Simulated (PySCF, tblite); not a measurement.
# Be4S4: changes of charge

Aim: compute the changes of charge of Be4S4.

Computed with tblite 0.8.0 and PySCF 2.14.0 and routines of our own; the level stands in each step. Atoms count from 0.

## (1) The system as given

8 atoms, charge 0, multiplicity 1; geometry from: start built from the parent or by distance geometry.

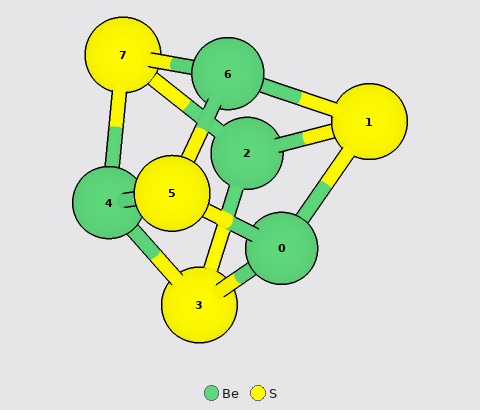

The starting geometry (beryllium green, sulfur yellow); sticks join atoms by distance alone.

## (2) Relaxing the molecule with GFN2-xTB

What the job is given:

```
{"job": {"kind": "relax", "xc": "GFN2-xTB", "basis": "xTB"}, "charge": 0, "multiplicity": 1}
Be     0.752200    -1.211400     0.175100
S      1.508100    -0.075200    -1.396300
Be    -0.529800     0.022500    -1.310500
S     -1.249200    -1.594200    -0.281300
Be    -1.056700     0.054300     0.964600
S      0.777500    -0.046800     1.884800
Be     0.865400     1.123900     0.169400
S     -1.049400     1.745700    -0.255000
```

Command:

```sh
> OMP_NUM_THREADS=1 python redox_run.py task.json out
```

One launch serves the whole session: the jobs run in the order shown.

The log of the run:

```text
step      E/eV     max force
  0    -434.25670    0.244
  1    -434.25930    0.201
  2    -434.26583    0.054
  3    -434.26602    0.046
  4    -434.26634    0.022
  5    -434.26637    0.017
  6    -434.26639    0.015
  7    -434.26642    0.014
  8    -434.26645    0.009
```

Relaxation path:

| step | energy from step 0 (eV) | largest force (eV/Å) |
| --- | --- | --- |
| 0 | 0.0000 | 0.2439 |
| 1 | -0.0026 | 0.2015 |
| 2 | -0.0091 | 0.0535 |
| 3 | -0.0093 | 0.0462 |
| 4 | -0.0096 | 0.0221 |
| 5 | -0.0097 | 0.0174 |
| 6 | -0.0097 | 0.0150 |
| 7 | -0.0097 | 0.0136 |
| 8 | -0.0097 | 0.0088 |

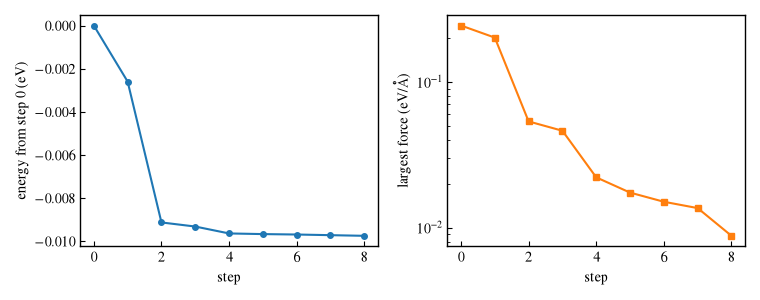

Energy and force, step by step.

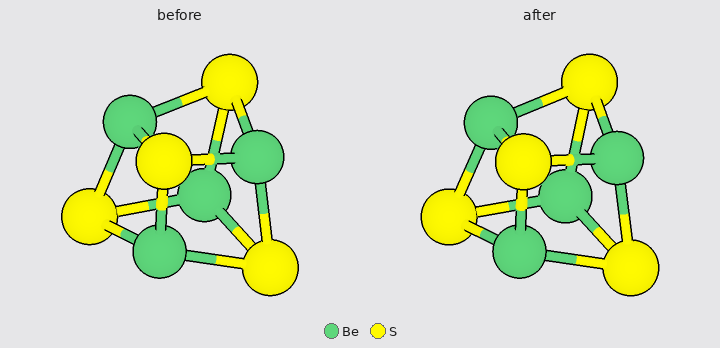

Before and after, at one scale.

Distances of close pairs at the start and the end, largest changes first:

| bond | before (Å) | after (Å) | change (Å) |
| --- | --- | --- | --- |
| S1–Be2 | 2.042 | 2.070 | +0.028 |
| Be2–S3 | 2.047 | 2.070 | +0.023 |
| Be0–S3 | 2.088 | 2.070 | -0.018 |
| Be2–S7 | 2.087 | 2.071 | -0.015 |
| Be4–S5 | 2.055 | 2.070 | +0.015 |
| Be4–S7 | 2.085 | 2.071 | -0.014 |
| Be6–S7 | 2.057 | 2.071 | +0.013 |
| Be0–S1 | 2.081 | 2.070 | -0.011 |

The final coordinates are the input of the step that follows.

## (3) Infrared spectrum with GFN2-xTB

What the job is given:

```
{"job": {"kind": "ir", "xc": "GFN2-xTB", "basis": "xTB"}, "charge": 0, "multiplicity": 1}
Be     0.737783    -1.203467     0.168580
S      1.520648    -0.078534    -1.383314
Be    -0.544693     0.037615    -1.318773
S     -1.245390    -1.604202    -0.269788
Be    -1.051820     0.058197     0.949612
S      0.790844    -0.048215     1.886096
Be     0.868477     1.116543     0.176484
S     -1.057724     1.740877    -0.258017
```

The log of the run:

```text
mode    cm-1     km/mol
  1     199.1      0.00
  2     199.2      0.00
  3     229.6      0.68
  4     229.7      0.67
  5     229.8      0.67
  6     316.5      0.00
  7     421.0    118.77
  8     421.2    117.88
  9     421.3    117.79
 10     454.4      0.01
 11     454.5      0.00
 12     455.4      0.02
 13     485.2      0.00
 14     485.6      0.00
 15     548.2      0.03
 16     589.0    201.35
 17     589.7    201.02
 18     589.9    201.12
ZPE 43.780  H(298)-E 69.125  G(298)-E -37.448 kJ/mol  S 357.45 J/(mol K)
```

Which atoms move in the most intense modes:

| cm⁻¹ | km/mol | atoms |
| --- | --- | --- |
| 230 | 0.7 | S5 28 %, S3 22 %, S7 19 %, S1 15 % |
| 230 | 0.7 | S3 30 %, S7 29 %, S1 13 %, S5 13 % |
| 421 | 118.8 | Be2 53 %, Be6 19 % |
| 421 | 117.9 | Be6 37 %, Be0 31 % |
| 421 | 117.8 | Be4 43 %, Be0 31 % |
| 589 | 201.3 | Be2 28 %, Be4 27 %, Be6 21 %, S7 13 % |
| 590 | 201.0 | Be4 28 %, Be0 27 %, Be6 13 %, Be2 12 % |
| 590 | 201.1 | Be0 29 %, Be6 26 %, Be2 21 %, S1 13 % |

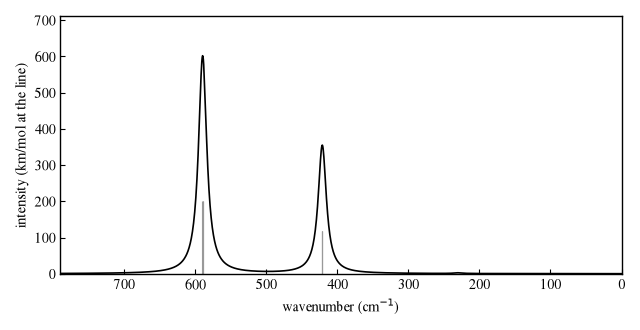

The infrared spectrum from these modes, unscaled. Lines are broadened to a width of 14 cm⁻¹ (Lorentzian).

## (4) Geometry optimisation at PBE0-D3(BJ)/ma-def2-SVP

Settings changed since step 3:

```diff
@@ -1,2 +1,2 @@
-{"job": {"kind": "ir", "xc": "GFN2-xTB", "basis": "xTB"}, "charge": 0, "multiplicity": 1}
+{"job": {"xc": "PBE0", "basis": "ma-def2-SVP", "d3": "d3bj", "grid": 1, "kind": "geom"}, "charge": 0, "multiplicity": 1}
 Be     0.737783    -1.203467     0.168580
```

The log of the run:

```text
step   0  E = -1650.96189434  max force = 0.001733
step   1  E = -1650.96132323  max force = 0.005453
step   2  E = -1650.96171276  max force = 0.003497
step   3  E = -1650.96197993  max force = 0.000444
step   4  E = -1650.96198308  max force = 0.000221
optimisation converged
```

Wall time 29 s (1 thread of Intel Xeon 6975P-C, shared host); peak memory 0.54 GiB.

Relaxation path: (the energy doesn't fall at every step)

| step | energy from step 0 (eV) | largest force component (eV/Å) |
| --- | --- | --- |
| 0 | 0.0000 | 0.0891 |
| 1 | 0.0155 | 0.2804 |
| 2 | 0.0049 | 0.1798 |
| 3 | -0.0023 | 0.0228 |
| 4 | -0.0024 | 0.0114 |

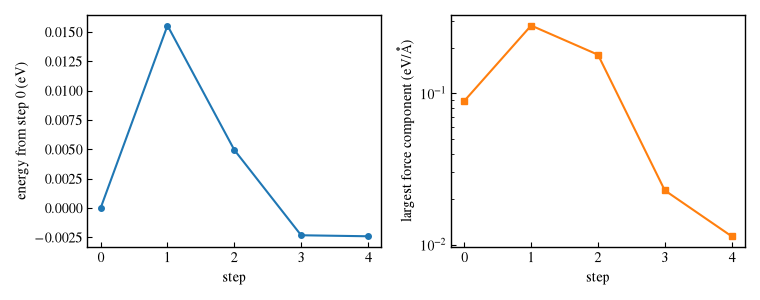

Energy and force, step by step.

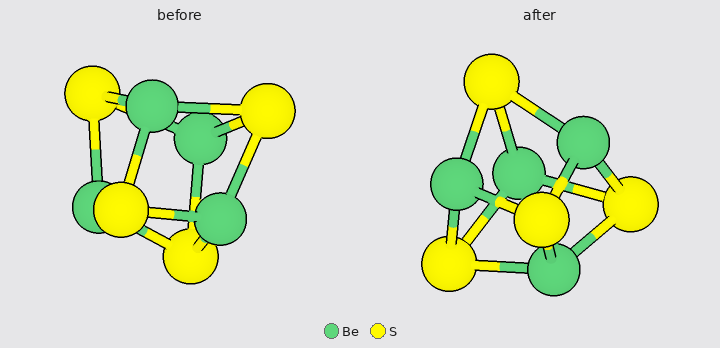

Before and after, at one scale.

Distances of close pairs at the start and the end, largest changes first:

| bond | before (Å) | after (Å) | change (Å) |
| --- | --- | --- | --- |
| Be2–S7 | 2.071 | 2.067 | -0.004 |
| Be2–S3 | 2.070 | 2.067 | -0.004 |
| Be4–S7 | 2.071 | 2.067 | -0.004 |
| S3–Be4 | 2.071 | 2.067 | -0.004 |
| Be0–S1 | 2.070 | 2.067 | -0.004 |
| Be0–S5 | 2.071 | 2.067 | -0.004 |
| Be6–S7 | 2.071 | 2.067 | -0.003 |
| S5–Be6 | 2.070 | 2.067 | -0.003 |

The end geometry stands in the next job.

| at the end point | value |
| --- | --- |
| point group (found at 0.08 Å tolerance) | Td |
| rotational constants (GHz, main isotopes) | 1.247, 1.246, 1.245 |
| dipole moment (D) | 0.00 |

## (5) Single point (Be4S4): B3LYP-D3(BJ)/ma-def2-SVP

Geometry: PBE0-D3(BJ)/ma-def2-SVP.

What the job is given:

```
{"job": {"kind": "sp", "xc": "B3LYP", "basis": "ma-def2-SVP", "d3": "d3bj", "grid": 2}, "charge": 0, "multiplicity": 1}
Be     0.447001     1.075105     0.822853
S     -1.547070     0.650829     1.162083
Be    -1.064138     0.456552    -0.838108
S      0.660293     1.543064    -1.179766
Be     1.082721    -0.448136    -0.820703
S      1.530484    -0.647037     1.187448
Be    -0.457345    -1.071201     0.810966
S     -0.636183    -1.533582    -1.196185
```

The log of the run:

```text
coarse grid: 10744 points
cycle   1  E = -1651.5157956511  dE =  1.484e+00  |g| = 3.536e-01  |ddm| = 1.002e+01
cycle   2  E = -1651.5239987033  dE = -8.203e-03  |g| = 3.591e-01  |ddm| = 3.201e+00
cycle   3  E = -1651.5639625689  dE = -3.996e-02  |g| = 3.691e-02  |ddm| = 1.496e+00
cycle   4  E = -1651.5641526915  dE = -1.901e-04  |g| = 2.869e-02  |ddm| = 5.202e-01
cycle   5  E = -1651.5644395885  dE = -2.869e-04  |g| = 7.077e-04  |ddm| = 2.530e-01
cycle   6  E = -1651.5644398411  dE = -2.526e-07  |g| = 6.207e-05  |ddm| = 4.899e-03
final grid: 91096 points
cycle   7  E = -1651.6972755065  dE = -3.901e-05  |g| = 6.129e-03  |ddm| = 1.711e-01
cycle   8  E = -1651.6972772528  dE = -1.746e-06  |g| = 5.587e-03  |ddm| = 3.897e-02
cycle   9  E = -1651.6972867999  dE = -9.547e-06  |g| = 1.901e-04  |ddm| = 2.222e-02
cycle  10  E = -1651.6972868044  dE = -4.431e-09  |g| = 1.716e-04  |ddm| = 3.008e-03
cycle  11  E = -1651.6972868145  dE = -1.014e-08  |g| = 9.037e-06  |ddm| = 1.437e-03
cycle  12  E = -1651.6972868145  dE = -2.456e-11  |g| = 2.014e-06  |ddm| = 8.307e-05
converged SCF energy = -1651.6972868145
```

It took 5 s on 1 thread of Intel Xeon 6975P-C, shared host; peak memory 0.58 GiB.

## (6) Single point (Be4S4− (doublet)): B3LYP-D3(BJ)/ma-def2-SVP

Geometry: PBE0-D3(BJ)/ma-def2-SVP, that of another charge or spin state.

Settings changed since step 5:

```diff
@@ -1,2 +1,2 @@
-{"job": {"kind": "sp", "xc": "B3LYP", "basis": "ma-def2-SVP", "d3": "d3bj", "grid": 2}, "charge": 0, "multiplicity": 1}
+{"job": {"kind": "sp", "xc": "B3LYP", "basis": "ma-def2-SVP", "d3": "d3bj", "grid": 2}, "charge": -1, "multiplicity": 2}
 Be     0.447001     1.075105     0.822853
```

The log of the run:

```text
final grid: 91096 points
cycle   1  E = -1651.7347454802  dE =  6.135e-03  |g| = 1.622e-01  |ddm| = 2.716e+00
cycle   2  E = -1651.7131336803  dE =  2.161e-02  |g| = 2.395e-01  |ddm| = 3.307e+00
cycle   3  E = -1651.7543214487  dE = -4.119e-02  |g| = 1.393e-02  |ddm| = 2.049e+00
cycle   4  E = -1651.7544470040  dE = -1.256e-04  |g| = 2.490e-03  |ddm| = 8.530e-02
cycle   5  E = -1651.7544535498  dE = -6.546e-06  |g| = 4.720e-04  |ddm| = 2.062e-02
cycle   6  E = -1651.7544542266  dE = -6.768e-07  |g| = 1.411e-04  |ddm| = 4.954e-03
cycle   7  E = -1651.7544542467  dE = -2.007e-08  |g| = 1.439e-04  |ddm| = 2.771e-03
cycle   8  E = -1651.7544542639  dE = -1.715e-08  |g| = 8.638e-06  |ddm| = 1.601e-03
cycle   9  E = -1651.7544542639  dE = -8.140e-11  |g| = 2.924e-06  |ddm| = 2.505e-04
converged SCF energy = -1651.7544542639
```

Wall time 9 s (1 thread of Intel Xeon 6975P-C, shared host); peak memory 0.59 GiB.

## (7) Relaxing the molecule with GFN2-xTB

This step treats Be4S4− (doublet).

What the job is given:

```
{"job": {"kind": "relax", "xc": "GFN2-xTB", "basis": "xTB"}, "charge": -1, "multiplicity": 2}
Be     0.463200     1.069000     0.817600
S     -1.557800     0.659500     1.139100
Be    -1.046700     0.448900    -0.834900
S      0.657800     1.557700    -1.200400
Be     1.079500    -0.452000    -0.809400
S      1.519500    -0.648800     1.178700
Be    -0.456900    -1.065400     0.800000
S     -0.624700    -1.524600    -1.191200
```

The log of the run:

```text
step      E/eV     max force
  0    -440.77027    0.654
  1    -440.79209    0.562
  2    -440.84763    0.269
  3    -440.85202    0.264
  4    -440.85683    0.176
  5    -440.85901    0.091
  6    -440.85995    0.096
  7    -440.86081    0.138
  8    -440.86583    0.356
  9    -440.35363    3.757
 10    -440.86845    0.446
 11    -440.87119    0.515
 12    -440.83117    0.431
 13    -440.88378    1.130
 14    -440.87486    0.574
 15    -440.89491    0.743
 16    -440.71115    2.178
 17    -440.90571    0.845
 18    -440.91258    0.878
 19    -440.93546    1.066
 20    -440.96141    0.854
 21    -440.98599    0.610
 22    -441.00729    0.311
 23    -441.01111    0.230
 24    -441.01445    0.161
 25    -441.01840    0.117
 26    -441.02146    0.082
 27    -441.02264    0.073
 28    -441.02315    0.060
 29    -441.02366    0.044
 30    -441.02405    0.040
 31    -441.02425    0.032
 32    -441.02433    0.023
 33    -441.02439    0.019
 34    -441.02445    0.016
 35    -441.02449    0.016
 36    -441.02452    0.017
 37    -441.02454    0.012
 38    -441.02455    0.007
```

Relaxation path: (not every step is listed) (the energy doesn't fall at every step)

| step | energy from step 0 (eV) | largest force (eV/Å) |
| --- | --- | --- |
| 0 | 0.0000 | 0.6539 |
| 1 | -0.0218 | 0.5621 |
| 2 | -0.0774 | 0.2693 |
| 3 | -0.0817 | 0.2642 |
| 4 | -0.0866 | 0.1763 |
| 5 | -0.0887 | 0.0911 |
| 6 | -0.0897 | 0.0956 |
| 7 | -0.0905 | 0.1378 |
| 8 | -0.0956 | 0.3564 |
| 10 | -0.0982 | 0.4461 |
| 12 | -0.0609 | 0.4313 |
| 14 | -0.1046 | 0.5737 |
| 16 | 0.0591 | 2.1776 |
| 18 | -0.1423 | 0.8785 |
| 20 | -0.1911 | 0.8544 |
| 22 | -0.2370 | 0.3112 |
| 24 | -0.2442 | 0.1606 |
| 26 | -0.2512 | 0.0821 |
| 28 | -0.2529 | 0.0599 |
| 30 | -0.2538 | 0.0399 |
| 32 | -0.2541 | 0.0234 |
| 33 | -0.2541 | 0.0193 |
| 34 | -0.2542 | 0.0164 |
| 35 | -0.2542 | 0.0158 |
| 36 | -0.2543 | 0.0171 |
| 37 | -0.2543 | 0.0122 |
| 38 | -0.2543 | 0.0066 |

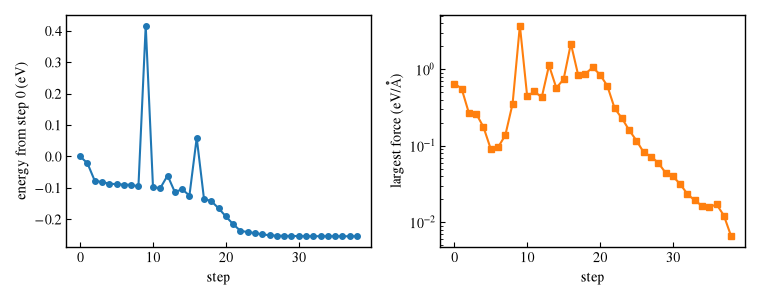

Energy and force, step by step.

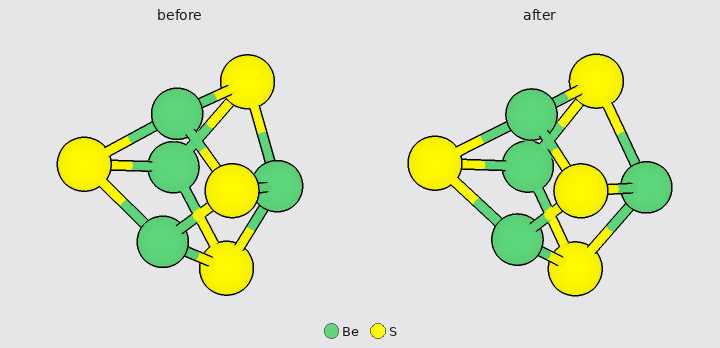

Before and after, at one scale.

Close pairs (by a distance rule), those that changed most:

| bond | before (Å) | after (Å) | change (Å) |
| --- | --- | --- | --- |
| Be0–S5 | 2.049 | 2.248 | +0.199 |
| Be0–S3 | 2.085 | 2.247 | +0.161 |
| Be0–S1 | 2.087 | 2.247 | +0.160 |
| S3–Be4 | 2.090 | 2.016 | -0.074 |
| S1–Be6 | 2.074 | 2.017 | -0.058 |
| Be2–S3 | 2.066 | 2.016 | -0.050 |
| S5–Be6 | 2.055 | 2.016 | -0.039 |
| S1–Be2 | 2.050 | 2.016 | -0.034 |

The next job starts from the end point, and lists it.

## (8) Vibrational analysis with GFN2-xTB

What the job is given:

```
{"job": {"kind": "ir", "xc": "GFN2-xTB", "basis": "xTB"}, "charge": -1, "multiplicity": 2}
Be     0.535412     1.283697     0.980221
S     -1.597079     0.587001     1.106719
Be    -1.023112     0.445639    -0.820850
S      0.647292     1.488630    -1.254463
Be     1.049245    -0.433890    -0.798447
S      1.514684    -0.733041     1.140056
Be    -0.445090    -1.034382     0.774294
S     -0.647474    -1.559235    -1.228072
```

The log of the run:

```text
mode    cm-1     km/mol
  1     176.4      7.02
  2     176.5      6.98
  3     189.2      7.47
  4     231.4      0.11
  5     231.5      0.10
  6     300.0     27.12
  7     300.4     27.09
  8     321.6      1.68
  9     406.1    102.78
 10     406.2    101.97
 11     432.5     15.62
 12     459.0     10.25
 13     459.5     10.66
 14     537.4      0.00
 15     542.9     11.19
 16     605.2    235.80
 17     655.7    185.47
 18     656.0    185.31
ZPE 42.393  H(298)-E 68.706  G(298)-E -45.260 kJ/mol  S 382.25 J/(mol K)
```

The strongest bands and the atoms that carry them (share of the mass-weighted mode):

| cm⁻¹ | km/mol | atoms |
| --- | --- | --- |
| 300 | 27.1 | Be0 85 % |
| 300 | 27.1 | Be0 85 % |
| 406 | 102.8 | Be4 50 %, Be2 20 % |
| 406 | 102.0 | Be6 44 %, Be2 32 % |
| 432 | 15.6 | Be0 83 % |
| 605 | 235.8 | Be6 27 %, Be2 27 %, Be4 27 %, S7 15 % |
| 656 | 185.5 | Be2 45 %, Be6 36 %, S1 10 % |
| 656 | 185.3 | Be4 54 %, Be6 19 %, Be2 10 % |

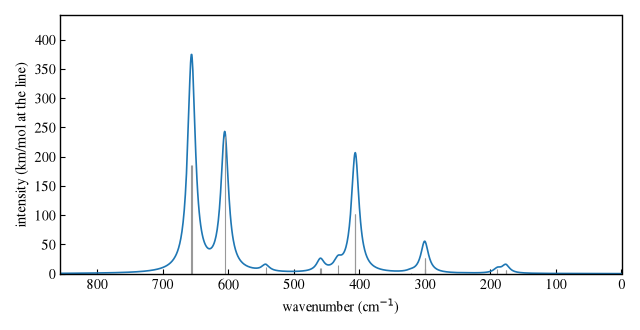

The infrared spectrum from these modes, unscaled. Lines are broadened to a width of 14 cm⁻¹ (Lorentzian).

## (9) Geometry optimisation at PBE0-D3(BJ)/ma-def2-SVP

This step treats Be4S4− (doublet).

Settings changed since step 8:

```diff
@@ -1,2 +1,2 @@
-{"job": {"kind": "ir", "xc": "GFN2-xTB", "basis": "xTB"}, "charge": -1, "multiplicity": 2}
+{"job": {"xc": "PBE0", "basis": "ma-def2-SVP", "d3": "d3bj", "grid": 1, "kind": "geom"}, "charge": -1, "multiplicity": 2}
 Be     0.535412     1.283697     0.980221
```

The log of the run:

```text
step   0  E = -1651.00901674  max force = 0.020112
step   1  E = -1651.01547225  max force = 0.022208
step   2  E = -1651.01944703  max force = 0.014739
step   3  E = -1651.02257486  max force = 0.007291
step   4  E = -1651.02294338  max force = 0.003614
step   5  E = -1651.02324082  max force = 0.000945
step   6  E = -1651.02326024  max force = 0.000691
step   7  E = -1651.02327174  max force = 0.000379
optimisation converged
```

Run time: 79 s. Hardware: 1 thread of Intel Xeon 6975P-C, shared host; peak memory 0.59 GiB.

The steps of the relaxation:

| step | energy from step 0 (eV) | largest force component (eV/Å) |
| --- | --- | --- |
| 0 | 0.0000 | 1.0342 |
| 1 | -0.1757 | 1.1420 |
| 2 | -0.2838 | 0.7579 |
| 3 | -0.3689 | 0.3749 |
| 4 | -0.3790 | 0.1858 |
| 5 | -0.3871 | 0.0486 |
| 6 | -0.3876 | 0.0355 |
| 7 | -0.3879 | 0.0195 |

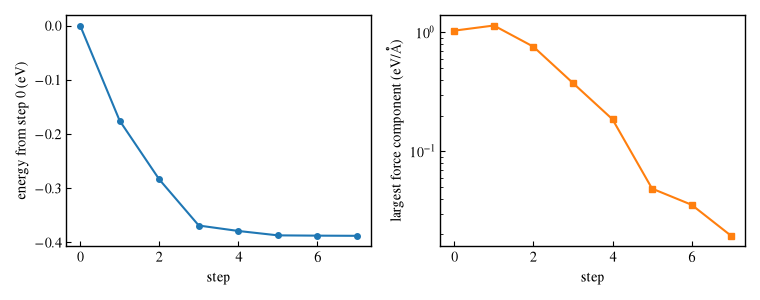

Energy and force, step by step.

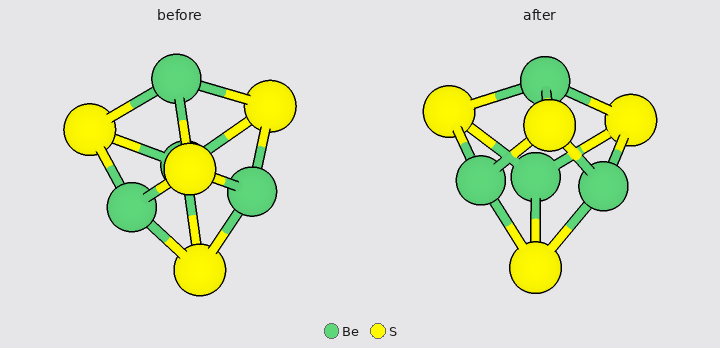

The geometry before (left) and after (right).

Distances of close pairs at the start and the end, largest changes first:

| bond | before (Å) | after (Å) | change (Å) |
| --- | --- | --- | --- |
| Be0–S1 | 2.247 | 2.079 | -0.168 |
| Be0–S5 | 2.248 | 2.080 | -0.168 |
| Be0–S3 | 2.247 | 2.080 | -0.167 |
| Be4–S5 | 2.016 | 2.082 | +0.066 |
| S3–Be4 | 2.016 | 2.082 | +0.065 |
| S1–Be2 | 2.016 | 2.080 | +0.064 |
| S1–Be6 | 2.017 | 2.080 | +0.064 |
| S5–Be6 | 2.016 | 2.079 | +0.063 |

The final coordinates are the input of the step that follows.

| at the end point | value |
| --- | --- |
| point group (found at 0.08 Å tolerance) | Td |
| rotational constants (GHz, main isotopes) | 1.221, 1.221, 1.219 |
| ⟨S²⟩ | 0.762 |

## (10) Single point (Be₄S₄): B3LYP-D3(BJ)/ma-def2-SVP

Geometry: PBE0-D3(BJ)/ma-def2-SVP, that of another charge or spin state.

What the job is given:

```
{"job": {"kind": "sp", "xc": "B3LYP", "basis": "ma-def2-SVP", "d3": "d3bj", "grid": 2}, "charge": 0, "multiplicity": 1}
Be     0.103884     0.898519     1.059915
S     -1.840364     0.176830     0.914444
Be    -0.932564     0.484025    -0.931906
S      0.602540     1.869001    -0.710944
Be     1.252213    -0.107430    -0.637488
S      1.399517    -0.702127     1.351881
Be    -0.396018    -1.248721     0.456631
S     -0.135824    -1.315342    -1.606410
```

The log of the run:

```text
coarse grid: 10744 points
cycle   1  E = -1651.5224910350  dE =  1.450e+00  |g| = 3.409e-01  |ddm| = 1.034e+01
cycle   2  E = -1651.5298630515  dE = -7.372e-03  |g| = 3.483e-01  |ddm| = 3.211e+00
cycle   3  E = -1651.5670944902  dE = -3.723e-02  |g| = 4.699e-02  |ddm| = 1.585e+00
cycle   4  E = -1651.5675550178  dE = -4.605e-04  |g| = 2.995e-02  |ddm| = 6.200e-01
cycle   5  E = -1651.5678704803  dE = -3.155e-04  |g| = 6.933e-04  |ddm| = 2.662e-01
cycle   6  E = -1651.5678707199  dE = -2.396e-07  |g| = 7.857e-05  |ddm| = 4.807e-03
final grid: 91096 points
cycle   7  E = -1651.6951320447  dE = -3.238e-05  |g| = 3.694e-03  |ddm| = 6.596e-02
cycle   8  E = -1651.6951329143  dE = -8.697e-07  |g| = 3.239e-03  |ddm| = 2.648e-02
cycle   9  E = -1651.6951360883  dE = -3.174e-06  |g| = 1.566e-04  |ddm| = 1.205e-02
cycle  10  E = -1651.6951360923  dE = -3.972e-09  |g| = 1.137e-04  |ddm| = 2.314e-03
cycle  11  E = -1651.6951360970  dE = -4.705e-09  |g| = 1.118e-05  |ddm| = 1.115e-03
converged SCF energy = -1651.6951360970
```

Run time: 4.2 s. Hardware: 1 thread of Intel Xeon 6975P-C, shared host; peak memory 0.59 GiB.

(Continued in part 2 of 2.)
